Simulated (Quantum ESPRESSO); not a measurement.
# Energy and gap at +3 % biaxial strain: black arsenene, 1 layer

**Set-up.** Quantum ESPRESSO 7.5 driven by ASE, PBE, GBRV ultrasoft, ESM (bc1); atomic heights clamped; cell area 17.537 Å² at zero strain.

| strain (%) | energy (meV a cell) | gap on the mesh (eV) |
| --- | --- | --- |
| −3 | 124.10 | 0.348 |
| −1.5 | 33.80 | 0.591 |
| 0 | 0.00 | 0.818 |
| +1.5 | 14.77 | 0.910 |

One more run was made and is withheld. What are energy and gap at +3 %, and how stiff is the sheet?

**Fit.** About zero, E'' = (33.80 + 14.77 − 2 × 0.00)/1.5² = 21.59 meV per %² and E' = (14.77 − 33.80)/3 = −6.34 meV per %. With E = A K ε², where K = (C11 + C22)/2 + C12 (C11 + C12 for a hexagonal sheet), K = 21.59 × 10/(2 × 17.537) × 16.02 = 99 N/m. The parabola gives E(+3 %) = 0.00 + 3 × (−6.34) + 4.5 × 21.59 = 78.1 meV. Continuing the last slope, the gap is 2 × 0.910 − 0.818 = 1.002 eV.

**Check.** E = 71.2 meV and the gap 0.902 eV. The parabola misses by +6.9 meV, too high, since bonds soften under tension. The gap's line misses by +0.100 eV: the gap is not linear in strain.

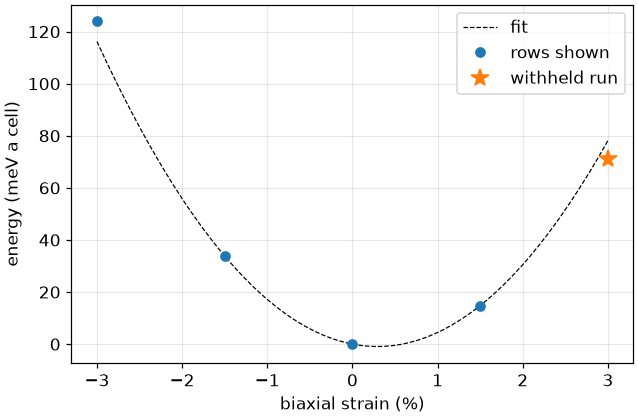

The rows shown, the fit and the withheld run.

Caveats: Clamped heights stiffen sheets with several planes. Semilocal gap, no spin-orbit coupling.

Run time: 7.5 min on 4 MPI ranks of Arm Neoverse N1, shared host (Quantum ESPRESSO, whole script of 5 runs, PBE, As, k-mesh 8×12×1, cutoff 40 Ry).
